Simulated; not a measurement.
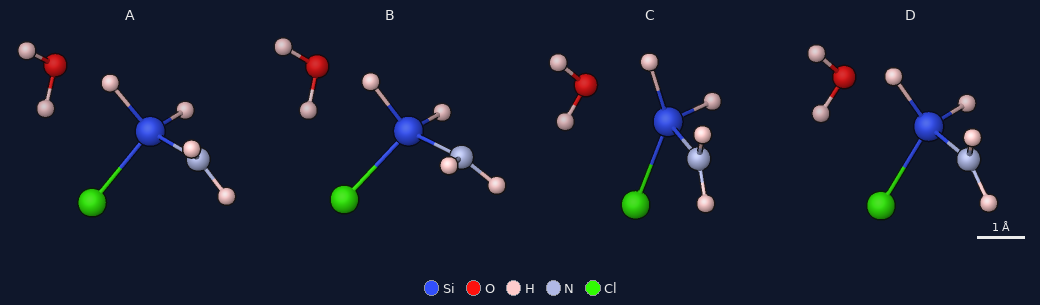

4 geometries from one relaxation of SiNH6OCl (started from a transition state, displaced along its imaginary mode), in shuffled order. A ball-and-stick model, seen from a free direction.

The calculation used an electronic-structure code, RKS PBE0-D4/def2-TZVP. Set-up: force threshold 0.005 eV/Å; at most 200 steps.

Question: Put them in the order of the run, from the start to the converged end.

Answer: C, D, A, B. They are steps 0, 3, 7, 24, at +0.680 eV, +0.274 eV, +0.046 eV relative to the last. Over 21 accepted moves (24 points after the start) the energy falls by 0.680 eV. The largest force component goes from 1.6 to 0.0036 eV/Å. The line search rejected the trial steps at points 8, 12, 15 of the run, counted from 0. The forces were under the threshold at step 18 (counted from 0), but the run went on from there. The largest move after the best rigid fit is that of an H atom, 1.18 Å. By element the largest moves are H 1.18 Å, Cl 0.96 Å, O 0.80 Å, N 0.51 Å, Si 0.45 Å. Some distances before and after: O–Si 2.226 → 3.240 Å, H–Si 1.527 → 1.475 Å, N–Si 1.741 → 1.701 Å, H–N 0.976 → 1.007 Å. Bond angles that change, for instance: H–Si–Cl 145.4° → 105.5°, N–Si–Cl 94.4° → 113.5°, H–Si–N 95.2° → 108.1°.

Time and hardware: the PBE0-D4/def2-TZVP run behind this (10 atoms in its input) took 53 s on 4 threads of Arm Neoverse V2. Launch command: `dft run in.yaml --threads 4 --pin off --events-out ev --progress --plain --max-ram 9574MiB`. The host was shared, so the time is rough. The program was a development build.
